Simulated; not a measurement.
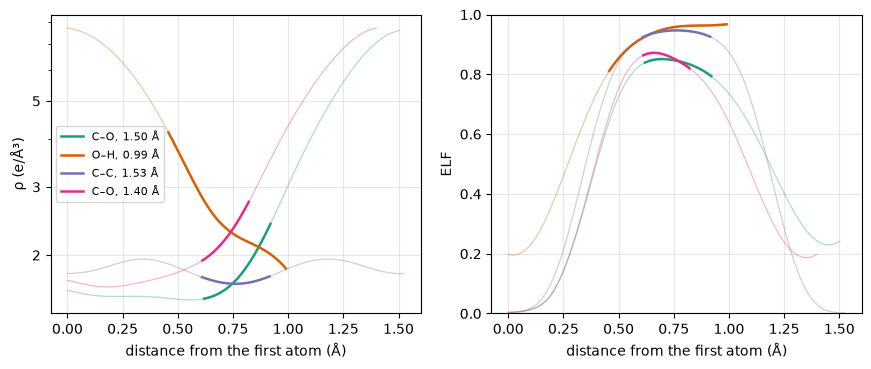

*HC14O2 (slab). Valence charge density (pseudo) and electron localisation function along straight lines between neighbouring atoms. Thin, pale parts lie inside the atomic spheres.*

The calculation used DFT PBE, scalar-relativistic, plane waves, PAW.

In a PAW calculation such maps are meaningful between the atoms, not at the nuclei.

HC14O2 (slab), 68 atoms, a = 5.04 Å, b = 5.04 Å, c = 29.79 Å, α = 90.00°, β = 90.00°, γ = 90.00°.

### What can be read from the curves?

C–O (1.50 Å): ρ is about 1.7 e/Å³ halfway; the ELF peaks at about 0.85 between the atoms; a polar covalent bond.
O–H (0.99 Å): ρ is about 3.8 e/Å³ halfway; the ELF climbs to about 0.95 towards the hydrogen, as it does in any bond to H (a covalent bond by its length).
C–C (1.53 Å): the density is about 1.7 e/Å³ at the midpoint; the ELF peaks at about 0.95 between the atoms; localised, covalent bonding.
C–O (1.40 Å): ρ at the midpoint is about 2.1 e/Å³; the ELF peaks at about 0.85 between the atoms; a polar covalent bond.

The PBE relaxation behind this (68 atoms in its input) needed 9.6 min of wall time on 8 threads of Intel Xeon at 2.7 GHz, with a peak memory of 6.4 GiB. Command: `dft run input.yaml --threads 8 --pin off --max-ram 20480MiB --backend cpu --events-out ev --progress --plain --runs-dir out`. The host was shared with other jobs. The program was a development build.
